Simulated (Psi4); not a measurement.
**CH2NP (SMILES NC#P), step by step**

Aim: a geometry optimisation (HF/6-311G**), then the harmonic vibrations, then a single-point energy (MP2/cc-pVTZ) of CH2NP. 

Program for the calculation: Psi4 1.11.

## Step 1: The structure to begin with

CH2NP: 5 atoms, total charge 0, spin state singlet. SMILES: `NC#P`. Geometry: relaxed at GFN2-xTB. The run starts from this shape.

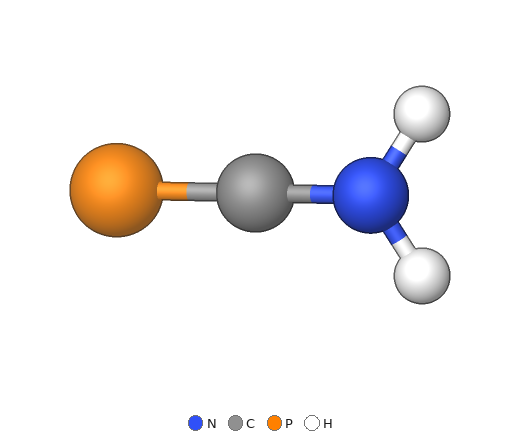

The structure, seen from a chosen angle (nitrogen blue, carbon grey, phosphorus orange, hydrogen white).

## Step 2: A geometry optimisation at HF/6-311G(d,p) (density fitting) (run 1)

calc.inp reads:

```
memory 1.6 GB

molecule geom {
  0 1
  N     -0.249690     0.478770    -0.377010
  C      0.394120    -0.479830     0.270960
  P      1.223400    -1.594860     0.975620
  H     -1.046290     0.213630    -0.939020
  H     -0.321530     1.382290     0.069440
}

set basis 6-311G**
set reference rhf
set geom_maxiter 60

e, wfn = optimize('hf', return_wfn=True)
```

Run with:

```console
$ psi4 calc.inp calc.out -n 1
```

calc.out:

```text
[...]
  Running in c1 symmetry.
[...]
  Nuclear repulsion =   82.017479554530979
[...]
  Multiplicity = 1
[...]
  Nalpha       = 15
  Nbeta        = 15
[...]
    Number of basis functions: 74
[...]
   @DF-RHF iter   1:  -434.12965080976579   -6.20963e-01   4.97898e-03 ADIIS/DIIS
[...]
   @DF-RHF iter   9:  -434.19376221014005   -8.69704e-12   6.09134e-09 DIIS
[...]
  @DF-RHF Final Energy:  -434.19376221014005
   => Energetics <=
    Nuclear Repulsion Energy =             82.8085990524323137
    One-Electron Energy =                -762.5397097549339378
    Two-Electron Energy =                 245.5373484923615592
    Total Energy =                       -434.1937622101400507
[...]
  -Total Gradient:
     Atom            X                  Y                   Z
    ------   -----------------  -----------------  -----------------
       1        0.000024154697    -0.000006983708     0.000009230415
       2       -0.000002905310    -0.000008233049    -0.000019788713
       3       -0.000002326496     0.000006693680     0.000007660023
       4       -0.000012470841    -0.000001379491    -0.000002523117
       5       -0.000006452050     0.000009902569     0.000005421392
[...]
    Final optimized geometry and variables:
    Molecular point group: c1
    Full point group: C1
    Geometry (in Angstrom), charge = 0, multiplicity = 1:
    N           -0.899808736375     1.262111428144    -0.819250703274
    C           -0.226201966385     0.308655271210    -0.196147413415
    P            0.579418383081    -0.793294326346     0.505063438988
    H           -1.664615636006     1.004970658474    -1.401069459265
    H           -0.947201980103     2.164236864791    -0.402733292287
    Psi4 run time: 0:00:04.03
[...]
```

The script printed:

```text
Optimizer: Optimization complete!
```

Run time: 5.4 s. Hardware: 1 thread of Intel Xeon Platinum 8488C (Sapphire Rapids), shared host; peak memory 0.24 GiB.

Step by step:

| step | energy from the first frame kept (eV) | largest force (eV/Å) |
| --- | --- | --- |
| 0 | 0.0000 | 1.4458 |
| 1 | -0.0307 | 0.1151 |
| 2 | -0.0315 | 0.0936 |
| 3 | -0.0317 | 0.0371 |
| 4 | -0.0317 | 0.0156 |
| 5 | -0.0317 | 0.0014 |

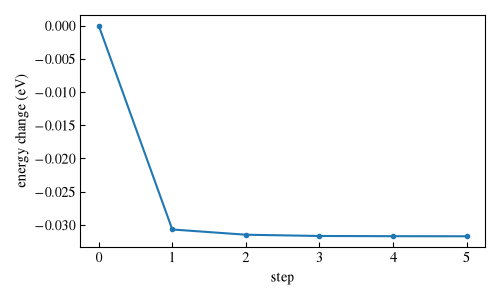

Energy along the run.

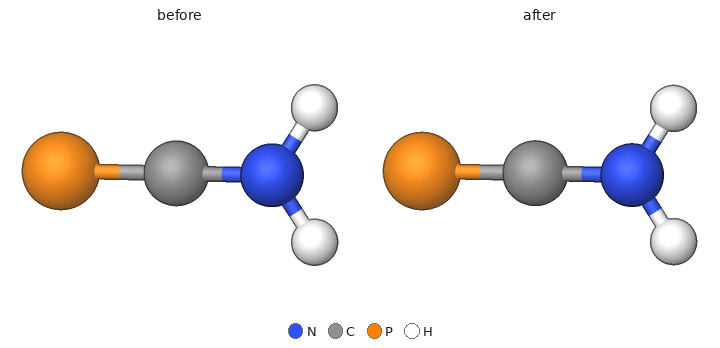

Before and after, at one scale.

After the run. Bond lengths: N1–C2 1.323 Å, C2–P3 1.535 Å, N1–H4 0.995 Å, N1–H5 0.995 Å. Angles: N1–C2–P3 178.8°, C2–N1–H4 118.7°, C2–N1–H5 118.7°, H4–N1–H5 116.3°.

## Step 3: The harmonic vibrations at HF/6-311G(d,p) (density fitting) (run 2)

ch2np.sdf reads:

```

     RDKit          3D

  5  4  0  0  0  0  0  0  0  0999 V2000
   -0.2599    0.4680   -0.3562 N   0  0  0  0  0  0  0  0  0  0  0  0
    0.4137   -0.4854    0.2669 C   0  0  0  0  0  0  0  0  0  0  0  0
    1.2193   -1.5874    0.9681 P   0  0  0  0  0  0  0  0  0  0  0  0
   -1.0247    0.2109   -0.9381 H   0  0  0  0  0  0  0  0  0  0  0  0
   -0.3073    1.3702    0.0603 H   0  0  0  0  0  0  0  0  0  0  0  0
  2  1  1  0
  3  2  3  0
  4  1  1  0
  5  1  1  0
M  END
$$$$
```

ch2np.py reads:

```python
import psi4
from rdkit import Chem

psi4.set_memory('1600 MB')
psi4.set_num_threads(1)
psi4.set_output_file('ch2np.out', False)

rd = Chem.SDMolSupplier('ch2np.sdf', removeHs=False, sanitize=False)[0]
xyz = rd.GetConformer().GetPositions()
atoms = '\n'.join(f'{a.GetSymbol()} {x:.4f} {y:.4f} {z:.4f}' for a, (x, y, z) in zip(rd.GetAtoms(), xyz))
molecule = psi4.geometry('0 1\n' + atoms + '')

options = {'reference': 'rhf', 't': 600.0, 'rotational_symmetry_number': 1}
psi4.set_options(options)

e = psi4.frequency('scf/6-311G**')
print(f'total energy {e:.8f} hartree = {e * 27.211386:.5f} eV')
for k in ('ZPVE', 'ENTHALPY', 'GIBBS FREE ENERGY'):
    print(f'{k}: {psi4.variable(k):.8f} Eh')
```

Run with:

```console
$ python ch2np.py
```

ch2np.out:

```text
[...]
  Running in c1 symmetry.
[...]
  Nuclear repulsion =   82.808476974056916
[...]
  Multiplicity = 1
[...]
  Nalpha       = 15
  Nbeta        = 15
[...]
    Number of basis functions: 74
[...]
   @DF-RHF iter   1:  -434.12972219813594   -5.69991e-01   5.07734e-03 DIIS/ADIIS
[...]
  -Total Gradient:
     Atom            X                  Y                   Z
    ------   -----------------  -----------------  -----------------
       1        0.000070496763    -0.000090208228     0.000017042061
       2       -0.000027046788     0.000038775335    -0.000041272714
       3        0.000006197572    -0.000008568970     0.000015076155
       4       -0.000038466250    -0.000003119236    -0.000020950632
       5       -0.000011181296     0.000063121098     0.000030105130
[...]
   @DF-RHF iter  13:  -434.19376220259642   -2.16005e-12   4.29442e-09 DIIS
[...]
  @DF-RHF Final Energy:  -434.19376220259642
   => Energetics <=
    Nuclear Repulsion Energy =             82.8084769740569158
    One-Electron Energy =                -762.5394997883997803
    Two-Electron Energy =                 245.5372606117464329
    Total Energy =                       -434.1937622025964174
[...]
  ==> Harmonic Vibrational Analysis <==
[...]
  Freq [cm^-1]                 315.8334            379.0065            491.5225
[...]
  IR activ [km/mol]            350.0584            24.8183              4.3829
[...]
  Freq [cm^-1]                 904.9516           1244.6892           1738.3113
[...]
  IR activ [km/mol]             5.6726              0.7546             124.0186
[...]
  Freq [cm^-1]                1794.9821           3783.6474           3895.4219
[...]
  IR activ [km/mol]            421.0134            97.9769             73.7934
[...]
  Total E_0, Enthalpy at 0 [K]                                                         -434.16061859 [Eh]
[...]
```

Standard output:

```text
Warning: used thermodynamics relations inappropriate for low-frequency modes: ['315.8334' '379.0065' '491.5225']
total energy -434.19376220 hartree = -11815.01406 eV
ZPVE: 0.03314362 Eh
ENTHALPY: -434.14851322 Eh
GIBBS FREE ENERGY: -434.21818497 Eh
```

It took 15 s on 1 thread of Intel Xeon Platinum 8488C (Sapphire Rapids), shared host; peak memory 0.31 GiB.

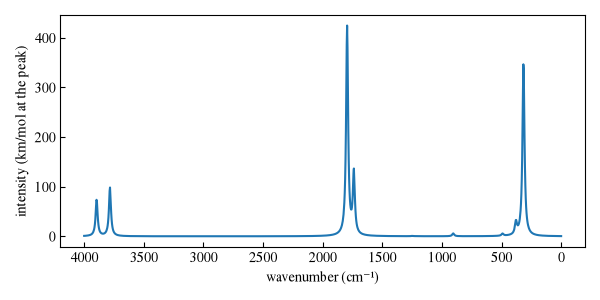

Harmonic infrared spectrum, unscaled, lines broadened by 10 cm⁻¹.

## Step 4: A single-point energy at MP2/cc-pVTZ (density fitting, density fitting for correlation) (run 3)

run.py reads:

```python
import psi4

psi4.set_memory('1600 MB')
psi4.set_num_threads(1)
psi4.core.set_output_file('ch2np.out', False)

mol = psi4.geometry("""
N     -0.259934     0.468042    -0.356235
C      0.413673    -0.485414     0.266868
P      1.219293    -1.587363     0.968079
H     -1.024741     0.210901    -0.938054
H     -0.307327     1.370168     0.060283
units angstrom
symmetry c1
""")

options = {'basis': 'cc-pVTZ', 'freeze_core': True}
psi4.set_options(options)

e_tot, wfn = psi4.energy("mp2", molecule=mol, return_wfn=True)
print(f'total energy {e_tot:.8f} hartree = {e_tot * 27.211386:.5f} eV')
```

Run with:

```console
$ python run.py
```

ch2np.out:

```text
[...]
  Running in c1 symmetry.
[...]
  Nuclear repulsion =   82.808612637228293
[...]
  Multiplicity = 1
[...]
  Nalpha       = 15
  Nbeta        = 15
[...]
    Number of basis functions: 122
[...]
   @DF-RHF iter   1:  -434.14474975761732   -5.65234e-01   3.02165e-03 DIIS/ADIIS
[...]
   @DF-RHF iter  13:  -434.21428508326005   -3.86535e-12   3.86953e-09 DIIS
[...]
    Orbital Energies [Eh]
    ---------------------
    Doubly Occupied:
       1A    -79.910727     2A    -15.603081     3A    -11.296078
       4A     -7.458243     5A     -5.351258     6A     -5.350017
       7A     -5.349371     8A     -1.253108     9A     -0.934409
      10A     -0.760705    11A     -0.733826    12A     -0.530460
      13A     -0.477669    14A     -0.366483    15A     -0.313779
[...]
  @DF-RHF Final Energy:  -434.21428508326005
   => Energetics <=
    Nuclear Repulsion Energy =             82.8086126372282934
    One-Electron Energy =                -762.6673670325374133
    Two-Electron Energy =                 245.6444693120490683
    Total Energy =                       -434.2142850832600516
[...]
 Multipole Moments:
 ------------------------------------------------------------------------------------
     Multipole            Electronic (a.u.)      Nuclear  (a.u.)        Total (a.u.)
 ------------------------------------------------------------------------------------
 L = 1.  Multiply by 2.5417464519 to convert [e a0] to [Debye]
 Dipole X            :          2.1871731           -2.9789920           -0.7918189
 Dipole Y            :         -2.9000972            3.6972564            0.7971592
 Dipole Z            :          1.7966863           -2.1533245           -0.3566383
 Magnitude           :                                                    1.1788260
[...]
```

The script printed:

```text
total energy -434.71925710 hartree = -11829.31351 eV
```

Run time: 2.7 s. Hardware: 1 thread of Intel Xeon Platinum 8488C (Sapphire Rapids), shared host; peak memory 0.33 GiB.

## Step 5: Summary of results

```
                                                                  quantity             value
                               run 1, HF/6-311G**: total energy at the end     -434.19376 Eh
                                         run 1, HF/6-311G**: dipole moment            3.07 D
                                           run 1, HF/6-311G**: HOMO energy          -8.58 eV
                                           run 1, HF/6-311G**: LUMO energy           2.43 eV
                                         run 1, HF/6-311G**: HOMO–LUMO gap          11.00 eV
                                           run 2, HF/6-311G**: HOMO energy          -8.57 eV
                            run 2, HF/6-311G**: lowest harmonic wavenumber          316 cm⁻¹
                           run 2, HF/6-311G**: highest harmonic wavenumber         3895 cm⁻¹
                                     run 2, HF/6-311G**: zero-point energy       87.0 kJ/mol
run 2, HF/6-311G**: ideal-gas entropy at 600 K (symmetry number 1 as used)  72.9 cal/(mol K)
                                          run 3, MP2/cc-pVTZ: total energy     -434.71926 Eh
                   run 3, MP2/cc-pVTZ: HOMO energy (Hartree–Fock orbitals)          -8.54 eV
                   run 3, MP2/cc-pVTZ: LUMO energy (Hartree–Fock orbitals)           2.64 eV
                 run 3, MP2/cc-pVTZ: HOMO–LUMO gap (Hartree–Fock orbitals)          11.18 eV
           run 3, MP2/cc-pVTZ: correlation energy (7 core orbitals frozen)        -505.0 mEh
```

The optimisation (run 1, HF/6-311G**) took 6 steps and changed the energy by -0.032 eV. All 9 modes (run 2, HF/6-311G**) are real, so the shape is a minimum at this level.
